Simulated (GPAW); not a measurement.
# Settings that the conductance of a C chain with an O atom bridging one bond needs, part 4 of 4

Wanted: a convergence study of zero-bias transport through a C chain with an O atom bridging one bond, with run times.

GPAW 26.7.0; GPAW LCAO, PAW setups; Landauer transmission from Green's functions with principal layers (ASE), zero bias.

So far, transmission at the Fermi level (one spin): step 2 (the reference run) 0.441; step 10 (energies [-2, 2, 0.025] eV) 0.441; step 13 (grid spacing 0.3 Å) 0.457; step 14 (grid spacing 0.26 Å) 0.442; step 15 (grid spacing 0.22 Å) 0.442.

### 19. Varying the smearing: width = 0.01

Smearing helps the SCF of a metal converge, but it blurs occupations at band edges near the Fermi level.

This step: GPAW LCAO, PAW setups; Landauer transmission from Green's functions with principal layers (ASE), zero bias (GPAW 26.7.0).

run.py reads:

```python
import json
import numpy as np
from ase import Atoms
from ase.transport.calculators import TransportCalculator
from gpaw import GPAW, FermiDirac
from gpaw.lcao.tools import get_lcao_hamiltonian
from scipy.linalg import eigh

# The junction with lead layers at both ends, along the third cell vector
device = Atoms(
    ['C', 'C', 'C', 'C', 'C', 'C', 'O', 'C', 'C', 'C', 'C', 'C', 'C'],
    positions=[
        [4.50000, 4.50000, 0.64000],
        [4.50000, 4.50000, 1.92000],
        [4.50000, 4.50000, 3.20000],
        [4.50000, 4.50000, 4.48000],
        [4.50000, 4.50000, 5.76000],
        [4.50000, 4.50000, 7.04000],
        [5.40613, 4.50000, 7.78000],
        [4.50000, 4.50000, 8.52000],
        [4.50000, 4.50000, 9.80000],
        [4.50000, 4.50000, 11.08000],
        [4.50000, 4.50000, 12.36000],
        [4.50000, 4.50000, 13.64000],
        [4.50000, 4.50000, 14.92000]],
    cell=[[9.0, 0.0, 0.0], [0.0, 9.0, 0.0], [0.0, 0.0, 15.56]],
    pbc=True)

# One principal layer of the lead: the first 4 atoms of the device
lead = Atoms(
    ['C', 'C', 'C', 'C'],
    positions=[
        [4.50000, 4.50000, 0.64000],
        [4.50000, 4.50000, 1.92000],
        [4.50000, 4.50000, 3.20000],
        [4.50000, 4.50000, 4.48000]],
    cell=[[9.0, 0.0, 0.0], [0.0, 9.0, 0.0], [0.0, 0.0, 5.12]],
    pbc=True)

settings = dict(mode='lcao', basis='dzp', xc='PBE', h=0.18,
                occupations=FermiDirac(0.01), maxiter=250,
                mixer=dict(beta=0.1, nmaxold=8, weight=100.0),
                convergence=dict(density=0.0001))
energies = np.arange(-2, 2 + 1e-9, 0.05)
eta = 0.0001
n1, n2 = 1, 1
# k and -k transmit alike, so half of the mesh across the current serves
mesh = [(i, j) for i in range(n1) for j in range(n2) if (i, j) <= (-i % n1, -j % n2)]
weights = np.array([1 if (i, j) == (-i % n1, -j % n2) else 2 for i, j in mesh]) / (n1 * n2)

# [... helper functions left out ...]
fermi_lead = ground_state(lead, (1, 1, 22), 'lead.txt')
fermi_device = ground_state(device, (1, 1, 5), 'device.txt')
# [... loop over the mesh left out, but for ...]
        # Shift the lead onto the potential of the device's first layer
        shift = ((H[:, 0, 0] - H0[:, 0, 0]) / S0[0, 0]).real.mean()
# [...]
kT = 8.617333e-5 * 200
bias = [0.1, 0.2, 0.5, 1.0, 1.5, 2.0]
# [... integrals and printing left out ...]
```

The run is started by

```
OMP_NUM_THREADS=1 OPENBLAS_NUM_THREADS=1 python run.py
```

The log of the run:

```text
basis functions: device 169, principal layer 52
Fermi level: lead -4.2227 eV, device -3.8220 eV; lead shifted by -0.0229 eV
largest coupling past the next layer 1.00e-04 eV, largest misfit of the first layer 0.141 eV
  E-E_F (eV)   T (one spin)  [channel counts left out]
    -2.000    6.6212e-01
    -1.950    6.5943e-01
    -1.900    6.5666e-01
    -1.850    6.5380e-01
    -1.800    6.5083e-01
    -1.750    6.4776e-01
    -1.700    6.4456e-01
    -1.650    6.4124e-01
    -1.600    6.3777e-01
    -1.550    6.3415e-01
    -1.500    6.3037e-01
    -1.450    6.2642e-01
    -1.400    6.2230e-01
    -1.350    6.1800e-01
    -1.300    6.1352e-01
    -1.250    6.0884e-01
[...]
1.650    3.9591e-01
     1.700    4.0102e-01
     1.750    4.0655e-01
     1.800    4.1248e-01
     1.850    4.1881e-01
     1.900    4.2554e-01
     1.950    4.3267e-01
     2.000    4.4018e-01
conductance at 200 K: 0.44717 G0 a cell; thermopower 1.449 uV/K
current from the zero-bias T(E) at 0.1 V: 3.4649 uA
current from the zero-bias T(E) at 0.2 V: 6.931 uA
current from the zero-bias T(E) at 0.5 V: 17.348 uA
current from the zero-bias T(E) at 1.0 V: 34.839 uA
current from the zero-bias T(E) at 1.5 V: 52.608 uA
current from the zero-bias T(E) at 2.0 V: 70.774 uA
```

Wall time 25 s (1 thread of Arm Neoverse V2, shared host); peak memory 0.75 GiB.

Numbers from this step:

```
conductance                                    : 0.4472 G₀
largest coupling past the next principal layer : 1.00e-4 eV
largest misfit of the first principal layer    : 0.1414 eV
shift that aligns the lead                     : -0.02287 eV
transmission at the Fermi level (one spin)     : 0.4471
```

One spin. Table of transmission, zone mean by energy, zero at the Fermi level:

```csv
energy (eV),"transmission, zone mean"
-2.0000,0.662
-1.7500,0.648
-1.5000,0.630
-1.2500,0.609
-1.0000,0.583
-0.7500,0.552
-0.5000,0.517
-0.2500,0.482
0.0000,0.447
0.2500,0.416
0.5000,0.392
0.7500,0.375
1.0000,0.367
1.2500,0.370
1.5000,0.383
1.7500,0.407
2.0000,0.440
```

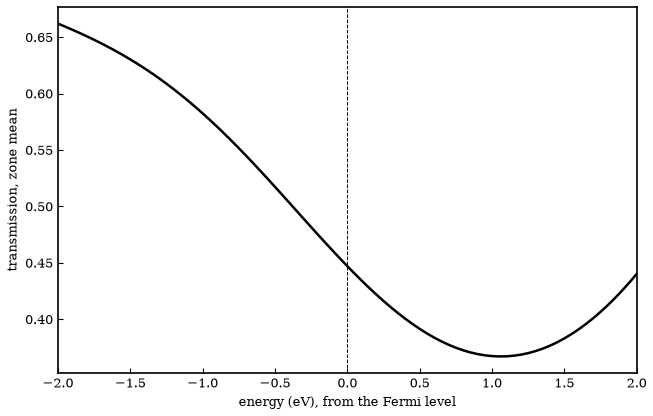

Transmission, zone mean, plotted against energy.

Not self-consistent under bias; the bias window is split evenly. The current through one cell, from the zero-bias transmission by bias:

```csv
bias (V),"current through one cell, from the zero-bias transmission (μA)"
0.100,3.46
0.200,6.93
0.500,17.3
1.000,34.8
1.500,52.6
2.000,70.8
```

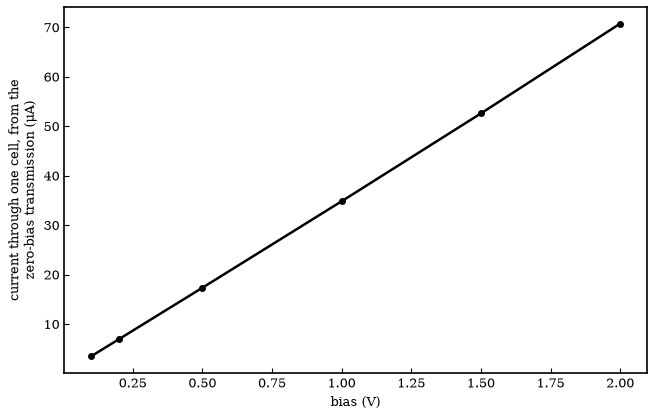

Current through one cell, from the zero-bias transmission against bias.

The conductance, 0.447 G₀, lies 1.5 % above that of the base run.

### 20. Smearing: width = 0.03

run.py, as its differences from that of step 19:

```diff
@@ -40,3 +40,3 @@
 settings = dict(mode='lcao', basis='dzp', xc='PBE', h=0.18,
-                occupations=FermiDirac(0.01), maxiter=250,
+                occupations=FermiDirac(0.03), maxiter=250,
                 mixer=dict(beta=0.1, nmaxold=8, weight=100.0),
```

The log of the run:

```text
basis functions: device 169, principal layer 52
Fermi level: lead -4.2227 eV, device -3.8162 eV; lead shifted by -0.0287 eV
largest coupling past the next layer 1.00e-04 eV, largest misfit of the first layer 0.141 eV
  E-E_F (eV)   T (one spin)  [channel counts left out]
    -2.000    6.6181e-01
    -1.950    6.5911e-01
    -1.900    6.5632e-01
    -1.850    6.5345e-01
    -1.800    6.5048e-01
    -1.750    6.4739e-01
    -1.700    6.4418e-01
    -1.650    6.4084e-01
    -1.600    6.3735e-01
    -1.550    6.3371e-01
    -1.500    6.2991e-01
    -1.450    6.2595e-01
    -1.400    6.2181e-01
    -1.350    6.1748e-01
    -1.300    6.1298e-01
    -1.250    6.0828e-01
[...]
1.650    3.9648e-01
     1.700    4.0164e-01
     1.750    4.0722e-01
     1.800    4.1319e-01
     1.850    4.1957e-01
     1.900    4.2635e-01
     1.950    4.3352e-01
     2.000    4.4108e-01
conductance at 200 K: 0.4464 G0 a cell; thermopower 1.448 uV/K
current from the zero-bias T(E) at 0.1 V: 3.4589 uA
current from the zero-bias T(E) at 0.2 V: 6.919 uA
current from the zero-bias T(E) at 0.5 V: 17.318 uA
current from the zero-bias T(E) at 1.0 V: 34.782 uA
current from the zero-bias T(E) at 1.5 V: 52.527 uA
current from the zero-bias T(E) at 2.0 V: 70.676 uA
```

Wall time 24 s (1 thread); peak memory 0.75 GiB.

Numbers from this step:

```yaml
conductance: 0.4464 G₀
shift_that_aligns_the_lead: -0.02868 eV
transmission_at_the_fermi_level_one_spin: 0.4464
```

One spin. Table of transmission, zone mean by energy, zero at the Fermi level:

```csv
energy (eV),"transmission, zone mean"
-2.000,0.662
-1.800,0.650
-1.600,0.637
-1.400,0.622
-1.200,0.603
-1.000,0.582
-0.800,0.557
-0.600,0.531
-0.400,0.502
-0.200,0.474
0.000,0.446
0.200,0.421
0.400,0.400
0.600,0.383
0.800,0.372
1.000,0.367
1.200,0.369
1.400,0.377
1.600,0.392
1.800,0.413
2.000,0.441
```

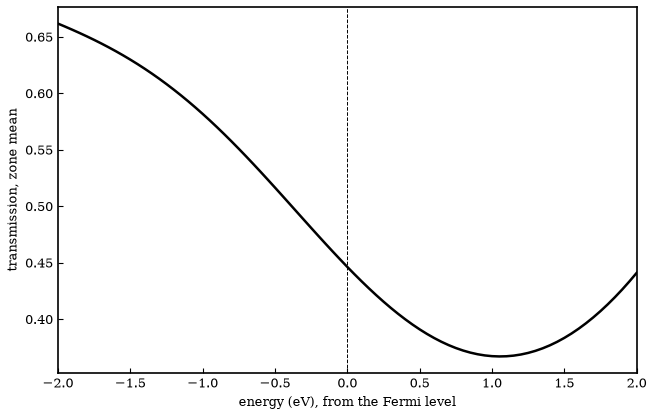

Transmission, zone mean against energy.

Not self-consistent under bias; the bias window is split evenly. Current through one cell, from the zero-bias transmission against bias:

```csv
bias (V),"current through one cell, from the zero-bias transmission (μA)"
0.100,3.46
0.200,6.92
0.500,17.3
1.000,34.8
1.500,52.5
2.000,70.7
```

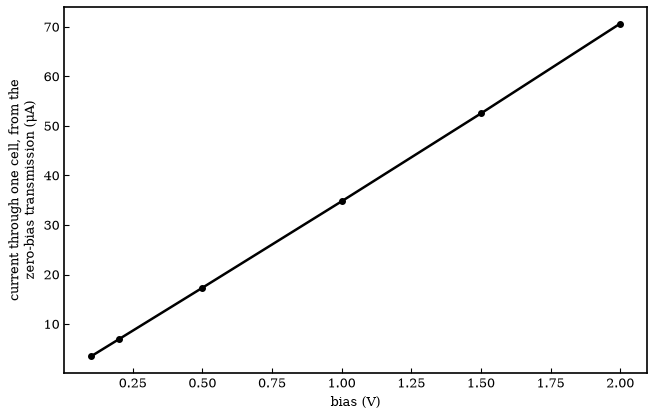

Current through one cell, from the zero-bias transmission against bias.

The conductance, 0.446 G₀, lies 1.3 % above that of the base run.

### 21. Varying the smearing: width = 0.2

run.py, as its differences from that of step 20:

```diff
@@ -40,3 +40,3 @@
 settings = dict(mode='lcao', basis='dzp', xc='PBE', h=0.18,
-                occupations=FermiDirac(0.03), maxiter=250,
+                occupations=FermiDirac(0.2), maxiter=250,
                 mixer=dict(beta=0.1, nmaxold=8, weight=100.0),
```

The log of the run:

```text
basis functions: device 169, principal layer 52
Fermi level: lead -4.2165 eV, device -3.7807 eV; lead shifted by -0.0491 eV
largest coupling past the next layer 1.00e-04 eV, largest misfit of the first layer 0.137 eV
  E-E_F (eV)   T (one spin)  [channel counts left out]
    -2.000    6.5250e-01
    -1.950    6.4984e-01
    -1.900    6.4705e-01
[...]
1.950    4.4293e-01
     2.000    4.5083e-01
conductance at 200 K: 0.43095 G0 a cell; thermopower 1.391 uV/K
current from the zero-bias T(E) at 0.1 V: 3.3393 uA
current from the zero-bias T(E) at 0.2 V: 6.6801 uA
current from the zero-bias T(E) at 0.5 V: 16.727 uA
current from the zero-bias T(E) at 1.0 V: 33.643 uA
current from the zero-bias T(E) at 1.5 V: 50.917 uA
current from the zero-bias T(E) at 2.0 V: 68.696 uA
```

Run time: 24 s. Hardware: 1 thread; peak memory 0.75 GiB.

One spin. The transmission, zone mean by energy, zero at the Fermi level:

```csv
energy (eV),"transmission, zone mean"
-2.0000,0.652
-1.7500,0.638
-1.5000,0.619
-1.2500,0.596
-1.0000,0.567
-0.7500,0.534
-0.5000,0.499
-0.2500,0.464
0.0000,0.431
0.2500,0.403
0.5000,0.382
0.7500,0.369
1.0000,0.366
1.2500,0.372
1.5000,0.389
1.7500,0.415
2.0000,0.451
```

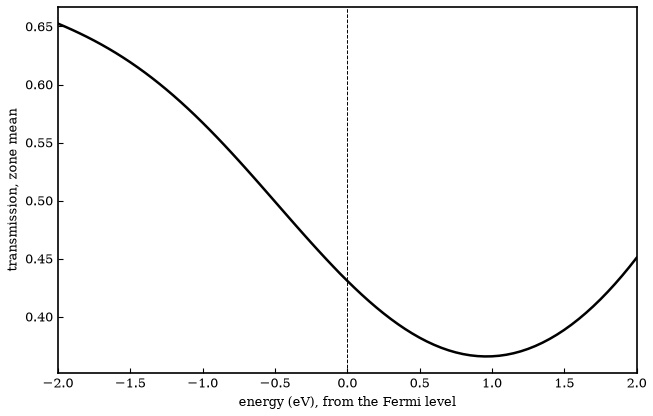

Transmission, zone mean, plotted against energy.

The conductance, 0.431 G₀, lies 2.2 % below that of the base run.

### 22. Smearing: width = 0.4

run.py, as its differences from that of step 21:

```diff
@@ -40,3 +40,3 @@
 settings = dict(mode='lcao', basis='dzp', xc='PBE', h=0.18,
-                occupations=FermiDirac(0.2), maxiter=250,
+                occupations=FermiDirac(0.4), maxiter=250,
                 mixer=dict(beta=0.1, nmaxold=8, weight=100.0),
```

The log of the run:

```text
basis functions: device 169, principal layer 52
Fermi level: lead -4.1967 eV, device -3.7681 eV; lead shifted by -0.0396 eV
largest coupling past the next layer 1.00e-04 eV, largest misfit of the first layer 0.125 eV
  E-E_F (eV)   T (one spin)  [channel counts left out]
    -2.000    6.5041e-01
    -1.950    6.4756e-01
    -1.900    6.4456e-01
[...]
1.950    4.4368e-01
     2.000    4.5167e-01
conductance at 200 K: 0.42184 G0 a cell; thermopower 1.361 uV/K
current from the zero-bias T(E) at 0.1 V: 3.2687 uA
current from the zero-bias T(E) at 0.2 V: 6.5391 uA
current from the zero-bias T(E) at 0.5 V: 16.377 uA
current from the zero-bias T(E) at 1.0 V: 32.957 uA
current from the zero-bias T(E) at 1.5 V: 49.929 uA
current from the zero-bias T(E) at 2.0 V: 67.451 uA
```

The job ended after 24 s (1 thread; peak memory 0.75 GiB).

One spin. Table of transmission, zone mean by energy, zero at the Fermi level:

```csv
energy (eV),"transmission, zone mean"
-2.000,0.650
-1.800,0.638
-1.600,0.623
-1.400,0.604
-1.200,0.583
-1.000,0.558
-0.800,0.531
-0.600,0.503
-0.400,0.474
-0.200,0.447
0.000,0.422
0.200,0.400
0.400,0.383
0.600,0.371
0.800,0.364
1.000,0.363
1.200,0.368
1.400,0.380
1.600,0.398
1.800,0.422
2.000,0.452
```

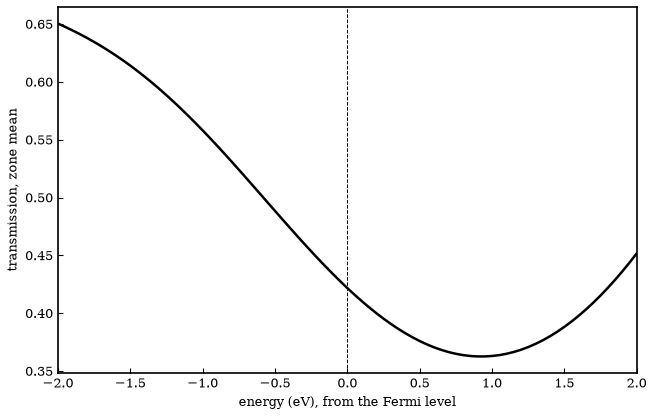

Transmission, zone mean against energy.

The conductance, 0.422 G₀, lies 4.3 % below that of the base run.

### 23. Convergence in the smearing

The runs and the base run on one axis.

This step: convergence of the conductance (GPAW 26.7.0).

The conductance by smearing:

```csv
smearing (eV),conductance (G₀)
0.010,0.447
0.030,0.446
0.100,0.441
0.200,0.431
0.400,0.422
```

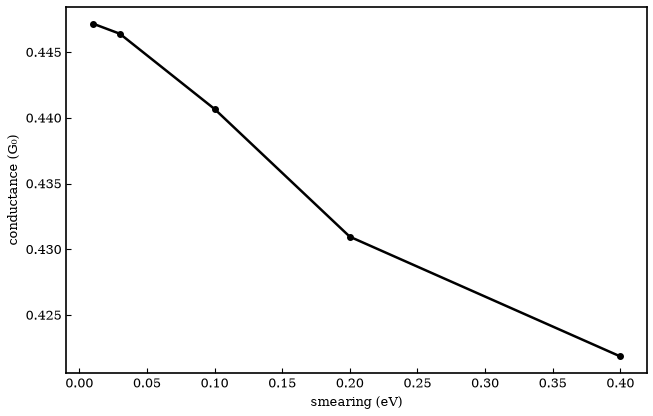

Conductance against smearing.

### 24. Outcome

```yaml
conductance_at_the_base_settings: 0.441 G₀
range_over_the_lead_periods_between_scatterer_and_principal_layer_0_to_6: 0.437 to 0.442 G₀
range_over_the_energy_step_0p0125_to_0p2_ev: 0.441 to 0.441 G₀
range_over_the_grid_spacing_0p14_to_0p3_a: 0.441 to 0.457 G₀
range_over_the_smearing_0p01_to_0p4_ev: 0.422 to 0.447 G₀
```

In words: At the base settings the conductance, averaged at 200 K, is 0.441 G₀. In the lead periods between scatterer and principal layer, no value tried moves the conductance by 3 %. In the energy step, no value tried moves the conductance by 3 %. In the grid spacing, 0.26 Å already gives the conductance within 3 % of the finest value tried; currents at finite bias may need more. The smearing of the SCF moves the conductance between 0.422 and 0.447 G₀; a narrow width also needs more k-points. Over the ranges tried, the smearing moves it most, counted as a ratio. The geometry was built from estimated bond lengths and not relaxed, so the numbers describe this model structure. An evenly spaced straight chain is an idealisation: free chains tend to dimerise, zigzag or, where a band edge lies near the Fermi level, turn magnetic. The currents use the zero-bias T(E) throughout, which holds only while the bias is small against the distance to the nearest feature.

[Logs are printed without paths, hosts, clocks, repeated set-up lines and the standing remarks that a program may print on its own settings, such as how far it seeks lower states.]

[Hosts, paths, dates, database ids (printed as entryN), source tags and the programs' standing remarks are cut or masked in the printed files.]
